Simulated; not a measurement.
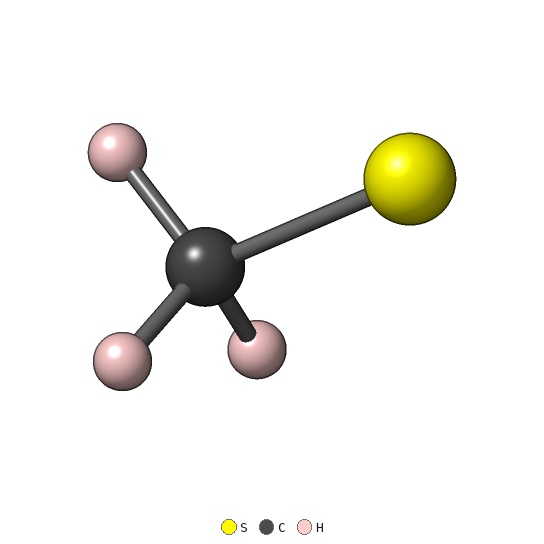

The species is neutral and a spin doublet. Sticks follow a distance rule. Harmonic vibrations computed with UKS PBE0-D4/def2-TZVP at a stationary point of the same level.

> Minimum or transition state?

A minimum: no imaginary frequency, and the lowest mode lies at 578 cm⁻¹.

> List the wavenumbers.

9 modes: 578, 744, 861, 1325, 1366, 1464, 3031, 3109, 3134 cm⁻¹.

The PBE0-D4/def2-TZVP vibrational analysis behind this (5 atoms in its input) took 13 s (wall time) on 4 threads (processor not recorded). The program was a development build.
